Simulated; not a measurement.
## Electronic structure of CH₄OSZn (SMILES C[S][Zn][OH]) in real space

Input file:

```
crystal:
  periodic: [false, false, false]
  atoms:
    - symbol: C
      position_ang: [-1.662780, 0.941625, -0.834514]
    - symbol: O
      position_ang: [1.589712, -0.672606, 2.095623]
    - symbol: S
      position_ang: [-0.155588, 0.029204, -1.386386]
    - symbol: Zn
      position_ang: [0.766540, -0.416495, 0.535838]
    - symbol: H
      position_ang: [-1.411265, 1.861110, -0.287508]
    - symbol: H
      position_ang: [-2.323885, 0.314895, -0.219440]
    - symbol: H
      position_ang: [-2.206315, 1.221893, -1.748046]
    - symbol: H
      position_ang: [1.417048, -1.533373, 2.499011]
basis:
  gaussian: {orbitals: def2-TZVPD}
output: {forces: true, orbitals: {seedname: orbitals}}
hamiltonian: {xc: {name: PBE0}}
```

Launched as:

```sh
dft run input.yaml --threads 2 --pin off --max-ram 4350MiB --events-out events.jsonl --progress --plain --runs-dir runs
```

Geometry: B3LYP-D3(BJ)/def2-SVP.

The calculation used isolated molecule in a Gaussian basis; Kohn-Sham density functional theory, functional PBE0.

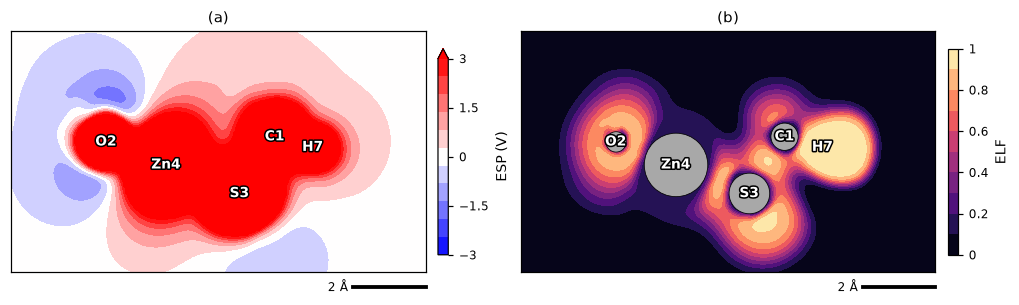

Figure 1. (a) molecular electrostatic potential; (b) electron localisation function on the plane of atoms S3, C1 and H7. Grey discs cover the atomic cores in the ELF map.

> Describe what can be read from this map.

- Atoms in the plane: C, O, S, Zn and H.
- Zn–O (1.78 Å): the ELF peaks at about 0.85 in the valence shell of O, 0.6 Å from its nucleus, and is about 0.25 at the midpoint.
- C–S (1.85 Å): the ELF peaks at about 0.90 between the atoms: localised, covalent bonding.
- Zn–S (2.18 Å): the ELF peaks at about 0.85 in the valence shell of S, 0.9 Å from its nucleus, and is about 0.60 at the midpoint.
- C–H (1.10 Å): the ELF climbs to about 1 towards the hydrogen, as it does in any bond to H; an ordinary covalent bond to hydrogen.
- The ELF also peaks beside S3 and O2, away from the bonds: lone-pair regions.
- In this plane, outside the dense part of the molecule, the potential is most negative (−1.6 V) near O2.

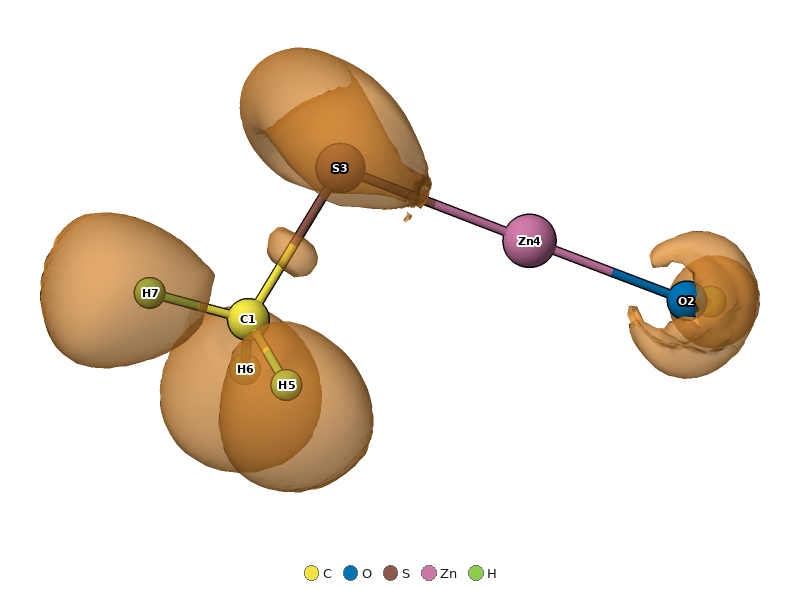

Figure 2. Isosurface of the ELF at 0.85 (orange), seen at a tilt. Only the valence region is drawn (cores and ρ < 0.01 e/Å³ removed).

> Identify the bonds, lone pairs and shells in this picture.

The ELF exceeds this value in one region between bonded C–S atoms (shared pairs), four regions around hydrogen nuclei, one lobe on O, pointing away from the bonds (lone pairs, which may merge into one lobe) and one region wrapped around S (its valence shell).

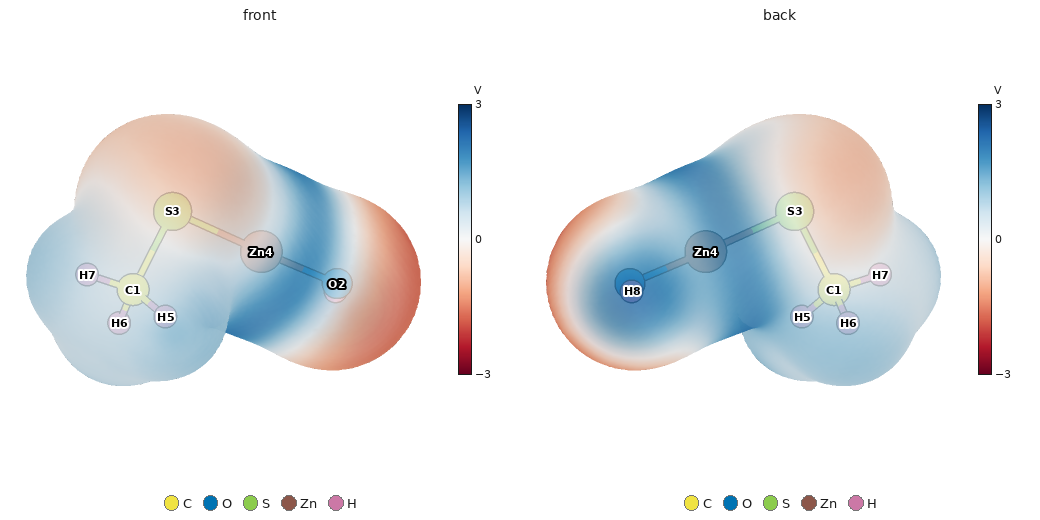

Figure 3. The electrostatic potential painted on the density surface at 0.002 e/bohr³, seen from the front and from behind; red is negative and blue positive.

> Where is the surface potential most negative and most positive?

The most negative region (about −1.7 V, or −39 kcal/mol for a unit charge) lies over O2, the most positive (about +2.1 V, or +48 kcal/mol for a unit charge) over Zn4 and H8. O2 is a likely acceptor of a hydrogen bond.

> What dipole moment does the calculation give?

Its dipole moment is 1.85 D.

Time and hardware: the run behind this (8 atoms in its input) took 8.4 s of wall time on 2 threads of Arm Neoverse V1. The host was shared, and the program was a development build.
